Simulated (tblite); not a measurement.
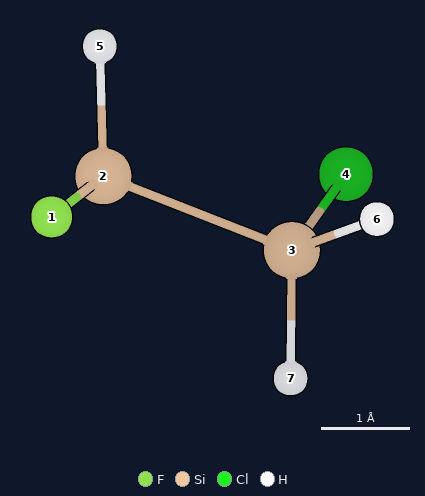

Fig. 1: The input geometry (ball-and-stick view, seen at a tilt; atoms are numbered from 1 in the order of the input).

**Run report: Si₂H₃ClF, geometry relaxation (part 1 of 3)**

The run: geometry relaxation of Si₂H₃ClF, multiplicity 2, SMILES F[SiH][SiH2]Cl. Method and program: GFN2-xTB, U-SCC (tblite 0.8.0).

The geometry comes from this level: PBE0-D4/def2-TZVP.

### The input (job.py)
```python
import json
import numpy as np
from tblite.interface import Calculator
from tblite.interface import symbols_to_numbers
from scipy.optimize import minimize

symbols = list(map(str, np.loadtxt("start.xyz", skiprows=2, usecols=0, dtype=str, ndmin=1)))
numbers = np.array(symbols_to_numbers(symbols))
positions = np.loadtxt("start.xyz", skiprows=2, usecols=(1, 2, 3), ndmin=2) / 0.5291772

xtb = Calculator("GFN2-xTB", numbers, positions, charge=0, uhf=1)
xtb.set("verbosity", 0)
xtb.set("accuracy", 0.01)
xtb.add("spin-polarization", 1.0)
last, frames, energies, grads = [None], [], [], []

def fun(x):
    xtb.update(x.reshape(-1, 3))
    last[0] = xtb.singlepoint(last[0])
    return float(last[0].get('energy')), last[0].get('gradient').ravel()

def show(x):
    e, g = fun(x)
    frames.append(x.reshape(-1, 3).tolist())
    energies.append(e)
    grads.append(g.reshape(-1, 3).tolist())
    print(f"{len(energies) - 1:4d} {e:16.9f} {np.abs(g).max():12.3e} {np.linalg.norm(g):12.3e}")

print("step      energy/Eh       max grad     grad norm")
show(positions.ravel())
opt = minimize(fun, positions.ravel(), jac=True, method="BFGS", callback=show, options={"gtol": 3e-05, "maxiter": 500})
print("converged:", opt.success, "-", opt.message)
fun(opt.x)
sp = last[0]
final = opt.x.reshape(-1, 3)
print("final geometry (angstrom)")
for s, p in zip(symbols, final * 0.529177210903):
    print(f"{s:<2} {p[0]:12.6f} {p[1]:12.6f} {p[2]:12.6f}")
print(f"total energy: {sp.get('energy') * 627.5095:.8f} kcal/mol")
eps = np.atleast_2d(sp.get("orbital-energies")) * 27.211386
occ = np.atleast_2d(sp.get("orbital-occupations"))
filled = occ.sum(axis=0) if eps.shape[0] == 1 else occ[0]
homo = np.nonzero(filled > 0.5)[0].max()
print("  MO   occupation   energy/eV")
for i in range(max(0, homo - 4), min(eps.shape[1], homo + 5)):
    print(f"{i + 1:4d} {filled[i]:10.4f} {eps[0, i]:12.4f}")
mu = sp.get("dipole") * 2.541746
print(f"dipole: {np.linalg.norm(mu):.4f} D, components " + " ".join(f"{c:.4f}" for c in mu))
q = sp.get("charges")
print("Charges:", " ".join(f"{s}{i + 1}={c:+.4f}" for i, (s, c) in enumerate(zip(symbols, q))))
out = {k: np.asarray(sp.get(k)).tolist() for k in ("energy", "gradient", "charges", "dipole", "orbital-energies", "orbital-occupations")}
out.update(symbols=symbols, positions=(positions * 0.529177210903).tolist(), final=final.tolist(), frames=frames, step_energies=energies, grads=grads, success=bool(opt.success))
json.dump(out, open("results.json", "w"))
```

### File start.xyz
```
7
start geometry
F     -0.711100    -1.904300     1.447600
Si    -0.864900    -1.133800     0.042900
Si     0.757100     0.544300    -0.177200
Cl     0.253100     1.504900    -1.930300
H     -2.255700    -0.597500    -0.021700
H      0.767100     1.548800     0.918100
H      2.115800    -0.030600    -0.325200
```

Hardware: 1 thread of Intel Xeon @ 2.70GHz, 189 GiB of memory available, shared host.

Command:
```bash
python job.py
```

### Log
```
step      energy/Eh       max grad     grad norm
   0    -14.324740146    2.061e-02    3.591e-02
   1    -14.325802005    1.338e-02    2.473e-02
   2    -14.327075694    9.149e-03    1.667e-02
   3    -14.327422202    9.489e-03    1.617e-02
   4    -14.327880336    6.160e-03    1.215e-02
   5    -14.328068048    3.455e-03    8.149e-03
   6    -14.328163570    4.553e-03    8.190e-03
   7    -14.328314259    6.310e-03    1.008e-02
   8    -14.328539584    5.854e-03    1.109e-02
   9    -14.328726871    4.728e-03    8.553e-03
  10    -14.328808906    3.109e-03    5.682e-03
  11    -14.328860804    2.843e-03    4.657e-03
  12    -14.328898303    3.401e-03    5.051e-03
  13    -14.328954031    3.118e-03    5.884e-03
  14    -14.329031217    3.828e-03    6.702e-03
  15    -14.329124789    3.848e-03    7.289e-03
  16    -14.329220516    3.281e-03    7.232e-03
  17    -14.329303104    2.733e-03    5.716e-03
  18    -14.329347442    1.724e-03    3.553e-03
  19    -14.329364134    1.433e-03    2.783e-03
  20    -14.329378264    1.399e-03    3.042e-03
  21    -14.329401212    1.852e-03    3.988e-03
  22    -14.329438240    2.471e-03    5.039e-03
  23    -14.329491039    2.639e-03    5.240e-03
  24    -14.329523814    1.597e-03    3.370e-03
  25    -14.329535543    4.935e-04    1.266e-03
  26    -14.329537879    3.834e-04    8.981e-04
  27    -14.329539138    3.851e-04    9.395e-04
  28    -14.329541242    4.726e-04    1.032e-03
  29    -14.329544634    4.940e-04    1.148e-03
  30    -14.329549227    4.978e-04    1.205e-03
  31    -14.329551743    4.929e-04    9.669e-04
  32    -14.329553361    3.060e-04    6.061e-04
  33    -14.329553911    2.048e-04    4.892e-04
  34    -14.329554384    1.995e-04    5.109e-04
  35    -14.329555109    3.200e-04    6.577e-04
  36    -14.329556271    4.507e-04    8.544e-04
  37    -14.329558054    5.852e-04    9.828e-04
  38    -14.329559970    5.219e-04    8.588e-04
  39    -14.329561052    2.820e-04    5.997e-04
  40    -14.329561661    2.690e-04    5.174e-04
  41    -14.329562174    2.725e-04    5.961e-04
  42    -14.329563030    3.125e-04    7.566e-04
  43    -14.329564491    4.789e-04    9.553e-04
  44    -14.329566914    6.213e-04    1.151e-03
  45    -14.329570463    6.632e-04    1.243e-03
  46    -14.329573133    4.623e-04    9.813e-04
  47    -14.329574577    2.371e-04    5.458e-04
  48    -14.329575056    1.541e-04    3.497e-04
  49    -14.329575237    1.450e-04    3.283e-04
  50    -14.329575516    1.668e-04    3.810e-04
  51    -14.329575965    2.796e-04    5.285e-04
  52    -14.329576716    4.811e-04    7.286e-04
  53    -14.329577967    6.812e-04    9.396e-04
  54    -14.329579915    8.291e-04    1.092e-03
  55    -14.329582073    7.525e-04    9.880e-04
  56    -14.329583312    4.437e-04    6.350e-04
  57    -14.329583971    1.421e-04    4.023e-04
  58    -14.329584237    1.685e-04    4.175e-04
  59    -14.329584654    2.287e-04    4.825e-04
  60    -14.329585317    2.622e-04    5.434e-04
  61    -14.329586273    2.794e-04    5.192e-04
  62    -14.329586932    1.690e-04    3.480e-04
  63    -14.329587171    8.302e-05    2.000e-04
  64    -14.329587235    7.228e-05    1.647e-04
  65    -14.329587285    6.873e-05    1.632e-04
  66    -14.329587367    8.556e-05    1.864e-04
  67    -14.329587498    1.243e-04    2.304e-04
  68    -14.329587670    1.370e-04    2.563e-04
  69    -14.329587768    9.565e-05    1.878e-04
  70    -14.329587814    3.543e-05    7.103e-05
  71    -14.329587821    7.732e-06    1.842e-05
converged: True - Optimization terminated successfully.
final geometry (angstrom)
F     -0.737317    -1.754616     1.472721
Si    -0.877686    -1.063306    -0.000418
Si     0.728541     0.546979    -0.142672
Cl     0.303783     1.584672    -1.847866
H     -2.327545    -0.886861    -0.045014
H      0.935139     1.591299     0.870462
H      2.036485    -0.086367    -0.353012
total energy: -8991.95248900 kcal/mol
  MO   occupation   energy/eV
   9     1.0000     -12.4258
  10     1.0000     -11.9574
  11     1.0000     -11.5606
  12     1.0000     -11.0425
  13     1.0000      -8.6829
  14     0.0000      -6.4042
  15     0.0000      -5.6107
  16     0.0000      -5.2546
  17     0.0000      -4.8297
dipole: 0.1977 D, components -0.0103 0.0847 0.1783
Charges: F1=-0.2971 Si2=+0.4116 Si3=+0.4150 Cl4=-0.3470 H5=-0.0454 H6=-0.0574 H7=-0.0798
```

### Trajectory as extended XYZ (Å, eV, eV/Å), 64 of the 72 frames kept, from step=0 to step=71
```
7
Properties=species:S:1:pos:R:3:forces:R:3 step=0 energy=-389.79604
F    -0.7111   -1.9043    1.4476   -0.0770  -0.1224   0.4646
Si   -0.8649   -1.1338    0.0429    0.1099   1.0599  -0.8691
Si    0.7571    0.5443   -0.1772   -0.3624  -0.4952   0.1553
Cl    0.2531    1.5049   -1.9303    0.1737  -0.1548   0.4075
H    -2.2557   -0.5975   -0.0217    0.3327  -0.4054   0.2279
H     0.7671    1.5488    0.9181    0.1275  -0.1289  -0.3855
H     2.1158   -0.0306   -0.3252   -0.3044   0.2469  -0.0006
7
Properties=species:S:1:pos:R:3:forces:R:3 step=1 energy=-389.82493
F    -0.7119   -1.9056    1.4524   -0.1103   0.0904   0.0590
Si   -0.8638   -1.1229    0.0340    0.1445   0.6880  -0.4211
Si    0.7534    0.5392   -0.1756   -0.2749  -0.3801   0.1380
Cl    0.2549    1.5033   -1.9261    0.1585  -0.1398   0.3717
H    -2.2523   -0.6017   -0.0194    0.2342  -0.3580   0.2066
H     0.7684    1.5475    0.9141    0.1206  -0.1155  -0.3536
H     2.1127   -0.0281   -0.3252   -0.2727   0.2151  -0.0006
7
Properties=species:S:1:pos:R:3:forces:R:3 step=2 energy=-389.85959
F    -0.7155   -1.9034    1.4561   -0.1346   0.3644  -0.4704
Si   -0.8590   -1.0981    0.0178    0.1068  -0.0283   0.2102
Si    0.7437    0.5259   -0.1709   -0.0279  -0.0603   0.0852
Cl    0.2603    1.4985   -1.9134    0.1149  -0.0930   0.2638
H    -2.2440   -0.6139   -0.0123    0.0001  -0.2471   0.1585
H     0.7725    1.5435    0.9021    0.1051  -0.0587  -0.2456
H     2.1033   -0.0207   -0.3252   -0.1643   0.1229  -0.0017
7
Properties=species:S:1:pos:R:3:forces:R:3 step=3 energy=-389.86902
F    -0.7182   -1.8987    1.4524   -0.1206   0.3659  -0.4880
Si   -0.8564   -1.0899    0.0143    0.0432  -0.2172   0.2717
Si    0.7402    0.5208   -0.1683    0.0585   0.0556   0.0549
Cl    0.2635    1.4958   -1.9061    0.0910  -0.0619   0.1982
H    -2.2412   -0.6210   -0.0081   -0.0807  -0.2055   0.1378
H     0.7751    1.5415    0.8952    0.0999  -0.0100  -0.1713
H     2.0983   -0.0168   -0.3253   -0.0913   0.0731  -0.0034
7
Properties=species:S:1:pos:R:3:forces:R:3 step=5 energy=-389.88659
F    -0.7269   -1.8793    1.4324   -0.0405   0.0799  -0.0217
Si   -0.8520   -1.0831    0.0136   -0.0935  -0.1776  -0.1025
Si    0.7368    0.5147   -0.1622    0.0718   0.0963  -0.0029
Cl    0.2722    1.4895   -1.8869    0.0281   0.0367   0.0050
H    -2.2402   -0.6412    0.0046   -0.1671  -0.1376   0.0874
H     0.7837    1.5392    0.8781    0.0936   0.1452   0.0431
H     2.0878   -0.0080   -0.3255    0.1076  -0.0430  -0.0085
7
Properties=species:S:1:pos:R:3:forces:R:3 step=6 energy=-389.88919
F    -0.7287   -1.8750    1.4285   -0.0225  -0.0049   0.1205
Si   -0.8530   -1.0863    0.0129   -0.0812  -0.0417  -0.2341
Si    0.7379    0.5161   -0.1615    0.0236   0.0265   0.0089
Cl    0.2737    1.4893   -1.8844    0.0204   0.0530  -0.0240
H    -2.2431   -0.6459    0.0076   -0.1425  -0.1380   0.0782
H     0.7863    1.5413    0.8768    0.0921   0.1505   0.0566
H     2.0883   -0.0077   -0.3257    0.1100  -0.0455  -0.0060
7
Properties=species:S:1:pos:R:3:forces:R:3 step=7 energy=-389.89329
F    -0.7319   -1.8686    1.4245   -0.0016  -0.0797   0.2363
Si   -0.8555   -1.0911    0.0083   -0.0590   0.1111  -0.3245
Si    0.7397    0.5180   -0.1602   -0.0243  -0.0607   0.0365
Cl    0.2763    1.4898   -1.8810    0.0103   0.0749  -0.0628
H    -2.2495   -0.6551    0.0133   -0.1004  -0.1379   0.0587
H     0.7917    1.5466    0.8754    0.0872   0.1328   0.0545
H     2.0905   -0.0078   -0.3260    0.0879  -0.0404   0.0013
7
Properties=species:S:1:pos:R:3:forces:R:3 step=8 energy=-389.89943
F    -0.7374   -1.8583    1.4203    0.0234  -0.1200   0.2715
Si   -0.8602   -1.0970   -0.0038   -0.0365   0.2375  -0.3010
Si    0.7421    0.5199   -0.1572   -0.0572  -0.1414   0.0743
Cl    0.2812    1.4915   -1.8755   -0.0038   0.1029  -0.1140
H    -2.2611   -0.6732    0.0240   -0.0408  -0.1311   0.0181
H     0.8021    1.5569    0.8730    0.0759   0.0831   0.0357
H     2.0947   -0.0081   -0.3265    0.0390  -0.0309   0.0154
7
Properties=species:S:1:pos:R:3:forces:R:3 step=9 energy=-389.90452
F    -0.7432   -1.8479    1.4179    0.0409  -0.0874   0.1614
Si   -0.8656   -1.1001   -0.0197   -0.0288   0.2431  -0.1149
Si    0.7439    0.5200   -0.1528   -0.0534  -0.1470   0.0871
Cl    0.2866    1.4944   -1.8705   -0.0120   0.1146  -0.1393
H    -2.2738   -0.6948    0.0360    0.0062  -0.1154  -0.0319
H     0.8143    1.5687    0.8701    0.0610   0.0170   0.0071
H     2.0992   -0.0084   -0.3268   -0.0139  -0.0250   0.0306
7
Properties=species:S:1:pos:R:3:forces:R:3 step=10 energy=-389.90675
F    -0.7454   -1.8441    1.4183    0.0420  -0.0338   0.0360
Si   -0.8682   -1.0984   -0.0274   -0.0283   0.1599   0.0448
Si    0.7440    0.5182   -0.1498   -0.0296  -0.0817   0.0587
Cl    0.2889    1.4968   -1.8697   -0.0072   0.0980  -0.1150
H    -2.2789   -0.7057    0.0408    0.0013  -0.0998  -0.0531
H     0.8204    1.5737    0.8686    0.0532  -0.0145  -0.0068
H     2.1006   -0.0087   -0.3266   -0.0313  -0.0281   0.0355
7
Properties=species:S:1:pos:R:3:forces:R:3 step=11 energy=-389.90817
F    -0.7456   -1.8430    1.4190    0.0382   0.0092  -0.0542
Si   -0.8697   -1.0945   -0.0302   -0.0252   0.0607   0.1462
Si    0.7434    0.5159   -0.1475   -0.0032   0.0070   0.0096
Cl    0.2899    1.4993   -1.8709    0.0039   0.0676  -0.0667
H    -2.2809   -0.7122    0.0421   -0.0302  -0.0833  -0.0589
H     0.8239    1.5755    0.8676    0.0488  -0.0260  -0.0110
H     2.1004   -0.0091   -0.3259   -0.0322  -0.0352   0.0350
7
Properties=species:S:1:pos:R:3:forces:R:3 step=12 energy=-389.90919
F    -0.7451   -1.8426    1.4192    0.0357   0.0249  -0.0837
Si   -0.8710   -1.0908   -0.0300   -0.0182  -0.0009   0.1749
Si    0.7428    0.5143   -0.1459    0.0116   0.0755  -0.0378
Cl    0.2905    1.5020   -1.8729    0.0155   0.0370  -0.0177
H    -2.2824   -0.7173    0.0418   -0.0612  -0.0696  -0.0578
H     0.8267    1.5761    0.8669    0.0463  -0.0260  -0.0099
H     2.0998   -0.0099   -0.3249   -0.0299  -0.0409   0.0320
7
Properties=species:S:1:pos:R:3:forces:R:3 step=14 energy=-389.91280
F    -0.7418   -1.8389    1.4168    0.0392  -0.0014  -0.0190
Si   -0.8775   -1.0788   -0.0240    0.0117  -0.0491   0.0916
Si    0.7420    0.5143   -0.1427    0.0137   0.1969  -0.1591
Cl    0.2944    1.5141   -1.8802    0.0502  -0.0522   0.1226
H    -2.2948   -0.7428    0.0396   -0.1096  -0.0328  -0.0500
H     0.8416    1.5798    0.8644    0.0362  -0.0128  -0.0028
H     2.0976   -0.0159   -0.3197   -0.0414  -0.0485   0.0167
7
Properties=species:S:1:pos:R:3:forces:R:3 step=15 energy=-389.91535
F    -0.7387   -1.8355    1.4145    0.0460  -0.0407   0.0703
Si   -0.8831   -1.0706   -0.0183    0.0183  -0.0087  -0.0167
Si    0.7419    0.5182   -0.1429   -0.0056   0.1978  -0.1858
Cl    0.2986    1.5232   -1.8838    0.0632  -0.0854   0.1715
H    -2.3079   -0.7651    0.0374   -0.0881  -0.0169  -0.0441
H     0.8550    1.5835    0.8625    0.0274   0.0003   0.0013
H     2.0956   -0.0219   -0.3152   -0.0612  -0.0463   0.0035
7
Properties=species:S:1:pos:R:3:forces:R:3 step=16 energy=-389.91795
F    -0.7348   -1.8323    1.4128    0.0509  -0.0676   0.1400
Si   -0.8890   -1.0618   -0.0123    0.0091   0.0420  -0.1109
Si    0.7418    0.5249   -0.1454   -0.0272   0.1435  -0.1553
Cl    0.3041    1.5320   -1.8855    0.0643  -0.0877   0.1687
H    -2.3231   -0.7895    0.0345   -0.0308  -0.0061  -0.0358
H     0.8698    1.5875    0.8604    0.0173   0.0165   0.0053
H     2.0925   -0.0289   -0.3104   -0.0835  -0.0407  -0.0121
7
Properties=species:S:1:pos:R:3:forces:R:3 step=17 energy=-389.92020
F    -0.7305   -1.8306    1.4129    0.0477  -0.0571   0.1406
Si   -0.8934   -1.0538   -0.0077   -0.0037   0.0580  -0.1360
Si    0.7411    0.5327   -0.1500   -0.0385   0.0534  -0.0666
Cl    0.3095    1.5378   -1.8843    0.0508  -0.0523   0.1046
H    -2.3356   -0.8094    0.0311    0.0317   0.0009  -0.0257
H     0.8821    1.5905    0.8586    0.0083   0.0330   0.0098
H     2.0882   -0.0353   -0.3065   -0.0962  -0.0359  -0.0266
```

Time and hardware: the tblite run behind this (7 atoms in its input) took 1.8 s (wall time) on one thread of Intel Xeon at 2.7 GHz. The machine was shared with other jobs.
